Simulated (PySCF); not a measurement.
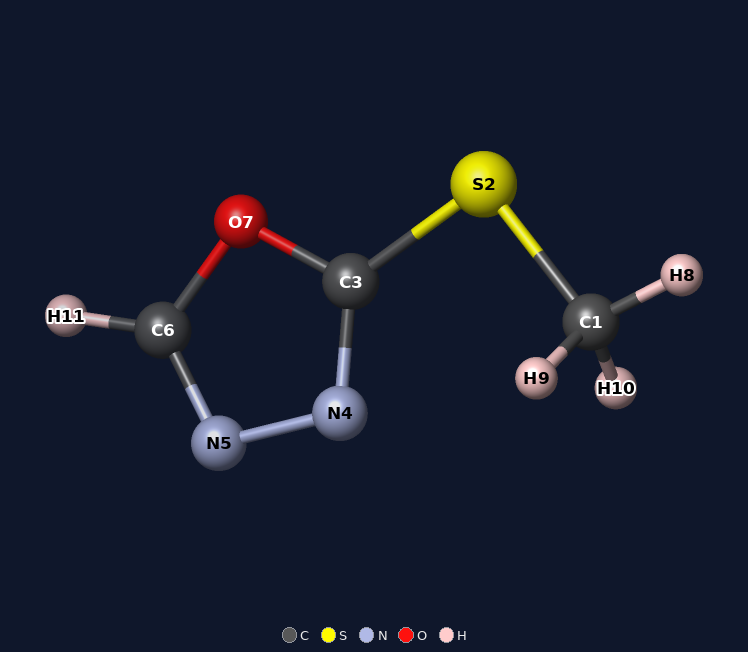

The geometry was computed by an optimisation with GFN2-xTB. No frequency run is at hand to confirm it as a minimum. Level of theory: delta-SCF UKS SCAN, pcX-2 on the ionised atom, pcseg-1 elsewhere, spin-free X2C (PySCF 2.14.0).

Give the core-electron binding energies (to vacuum; p and d levels without spin–orbit splitting) of C1 1s, S2 1s, S2 2p, C3 1s, N4 1s, N5 1s, C6 1s, O7 1s.

```
atom  level  binding energy (eV)
  C1     1s                291.8
  S2     1s               2478.2
  S2     2p                170.7
  C3     1s                293.7
  N4     1s                405.4
  N5     1s                405.8
  C6     1s                293.0
  O7     1s                540.9
```

Run time: the PySCF run behind this (11 atoms in its input) took 68 s on one thread of Arm Neoverse V1, with a peak memory of 0.47 GiB. The host was shared with other jobs, which can slow a run.
